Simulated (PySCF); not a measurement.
Run report: C8H8O2RuSe, excited-state calculation

- system: C8H8O2RuSe (RuCp(CO)2(SeMe))
- method: TDDFT PBE0/def2-SVPD, vertical, gas phase, core orbitals frozen in the response (PySCF 2.14.0)

The geometry comes from this level: PBE0-D3(BJ)/def2-SVP. It belongs to a series of runs on one base structure; here: ligand: Me to SeMe.

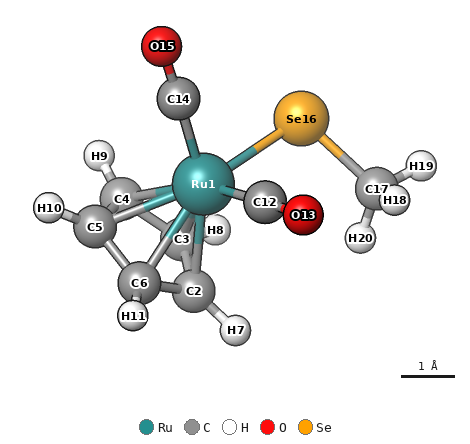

Figure 1. The structure as given in the input (ball-and-stick view, seen at a tilt; atoms are numbered from 1 in the order of the input). Sticks mark near contacts. Bond lengths as drawn: C–C 1.42 to 1.44 Å, C–H 1.09 to 1.10 Å, C–O 1.15 Å, C–Ru 1.85 to 2.27 Å, C–Se 1.95 Å and Ru–Se 2.50 Å.

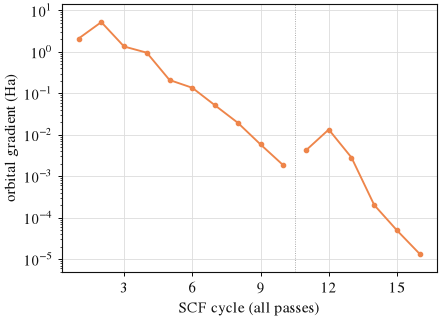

Figure 2. Convergence of the self-consistent field: orbital gradient against the SCF cycle. The dotted line marks the change from a coarse to the final integration grid. The first 10 cycles use a coarse grid, the final grid takes over at cycle 11, and the field converges after 16 cycles in all.

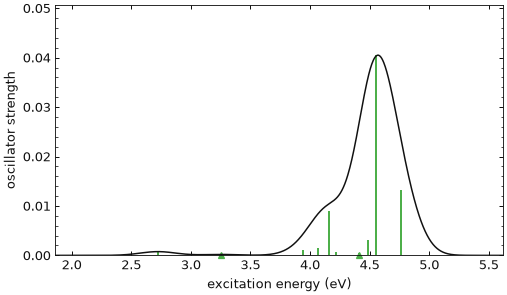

Figure 3. Computed excitations as sticks (degenerate states added up, dark ones marked on the axis), with a Gaussian envelope of 0.35 eV full width at half maximum, scaled to the tallest. Of the 10 states the lowest lies at 2.72 eV (f = 0.001); the strongest line is at 4.55 eV, or 272 nm (f = 0.041).

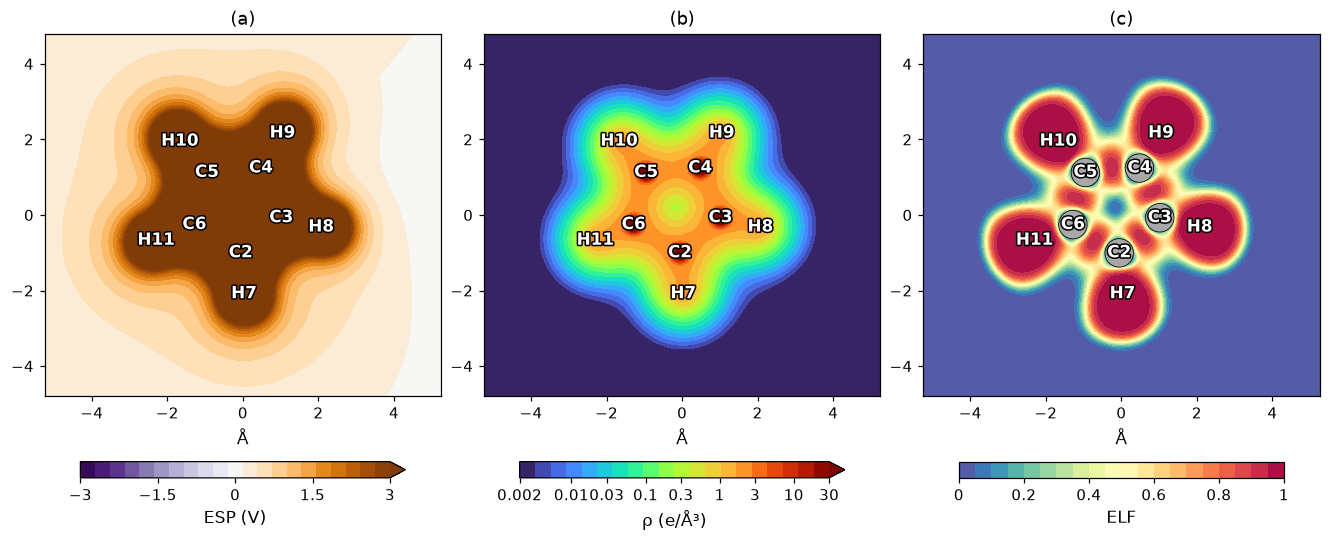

Figure 4. (a) electrostatic potential; (b) total electron density; (c) ELF on the plane of atoms C4, C5 and H10. Grey discs, where drawn, cover atomic cores. The potential has no marked negative region in this plane.

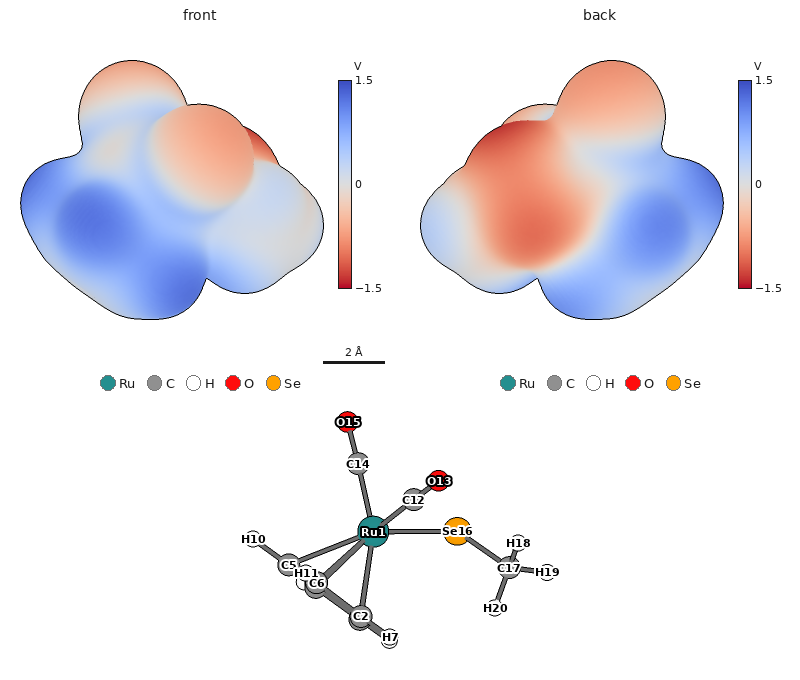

Figure 5. The electrostatic potential painted on the density surface at 0.001 e/bohr³, seen face on and from behind; red is negative and blue positive. The bare structure is drawn below in the same view.

The input and output of the run follow.

The input
```
{"job": {"kind": "uv", "xc": "PBE0", "basis": "def2-SVPD", "ip": false, "nstates": 10}, "charge": 0, "multiplicity": 1}
Ru    -0.220048     0.634641    -0.299773
C      0.932663    -0.144158     1.472594
C     -0.429538    -0.504435     1.653058
C     -1.207590     0.683050     1.726953
C     -0.311118     1.797170     1.605796
C      1.005775     1.290287     1.448579
H      1.773077    -0.831509     1.395145
H     -0.825049    -1.518554     1.667298
H     -2.285085     0.733141     1.870782
H     -0.589768     2.849376     1.640010
H      1.912655     1.884342     1.347391
C      1.070408     0.637166    -1.631313
O      1.889923     0.633676    -2.433410
C     -1.310221     1.719573    -1.344462
O     -1.984028     2.408919    -1.963721
Se    -1.282005    -1.315574    -1.458358
C      0.225620    -2.546253    -1.618752
H      0.996354    -2.151265    -2.294717
H     -0.171257    -3.479187    -2.045101
H      0.671644    -2.766279    -0.638660
```

The first line tells a small driver script what to run in PySCF; the rest is the geometry in Å.

Command:
```bash
OMP_NUM_THREADS=2 python <driver script> task.json out
```

Log
```
coarse grid: 87000 points
cycle   1  E = -2954.2197298572  dE = -7.766e+00  |g| = 2.094e+00  |ddm| = 1.391e+01
cycle   2  E = -2943.8799475813  dE =  1.034e+01  |g| = 5.225e+00  |ddm| = 3.453e+02
cycle   3  E = -2954.8510194354  dE = -1.097e+01  |g| = 1.348e+00  |ddm| = 3.450e+02
cycle   4  E = -2955.0643606439  dE = -2.133e-01  |g| = 9.554e-01  |ddm| = 2.723e+00
cycle   5  E = -2955.2357229941  dE = -1.714e-01  |g| = 2.093e-01  |ddm| = 1.761e+00
cycle   6  E = -2955.2417543721  dE = -6.031e-03  |g| = 1.360e-01  |ddm| = 9.802e-01
cycle   7  E = -2955.2455494494  dE = -3.795e-03  |g| = 5.123e-02  |ddm| = 4.519e-01
cycle   8  E = -2955.2460660138  dE = -5.166e-04  |g| = 1.950e-02  |ddm| = 1.857e-01
cycle   9  E = -2955.2461504676  dE = -8.445e-05  |g| = 5.848e-03  |ddm| = 7.645e-02
cycle  10  E = -2955.2461573390  dE = -6.871e-06  |g| = 1.841e-03  |ddm| = 2.201e-02
final grid: 182360 points
cycle  11  E = -2955.2459693974  dE =  2.493e-06  |g| = 4.215e-03  |ddm| = 4.388e-02
cycle  12  E = -2955.2459371358  dE =  3.226e-05  |g| = 1.337e-02  |ddm| = 3.845e-02
cycle  13  E = -2955.2459714679  dE = -3.433e-05  |g| = 2.820e-03  |ddm| = 2.669e-02
cycle  14  E = -2955.2459731457  dE = -1.678e-06  |g| = 2.015e-04  |ddm| = 6.767e-03
cycle  15  E = -2955.2459731538  dE = -8.120e-09  |g| = 4.930e-05  |ddm| = 6.243e-04
cycle  16  E = -2955.2459731543  dE = -4.839e-10  |g| = 1.331e-05  |ddm| = 1.874e-04
converged SCF energy = -2955.2459731543

Static polarisability (au): isotropic 155.845, principal 139.817 151.511 176.206

Singlet excitations
state   eV       nm        f      main configurations
  1   2.7240    455.2   0.00092   H->L 0.98
  2   3.2537    381.1   0.00023   H->L+1 0.97
  3   3.9450    314.3   0.00107   H->L+2 0.94
  4   4.0654    305.0   0.00140   H->L+3 0.81, H-1->L 0.11
  5   4.1583    298.2   0.00894   H-2->L 0.39, H-1->L 0.30, H->L+3 0.11
  6   4.2158    294.1   0.00060   H->L+4 0.92
  7   4.4092    281.2   0.00042   H->L+5 0.87
  8   4.4864    276.4   0.00311   H-1->L+1 0.51, H-2->L 0.26
  9   4.5511    272.4   0.04050   H-1->L+1 0.33, H-1->L 0.24, H-2->L 0.17
 10   4.7598    260.5   0.01332   H-2->L+1 0.78

Triplet excitations (Tamm-Dancoff, eV): 2.3289 3.1451 3.6170 3.7251
```

Results in brief

| quantity | value |
| --- | --- |
| outcome | converged |
| total energy | −2955.245973 hartree |
| HOMO | −5.42 eV |
| LUMO | −1.25 eV |
| dipole moment | 4.72 D |
| mean polarisability | 155.85 a.u. |
| lowest singlet excitation | 2.72 eV |
| hardware | 2 CPU threads, shared host |
| wall time | 2.8 min (CPU time 6.1 min) |
| peak memory | 2.4 GiB |

Notes

Spin–orbit coupling is left out, which matters for the heavy atoms.

Hardware: 2 threads of Intel Xeon Platinum 8259CL. The machine was shared with other jobs.
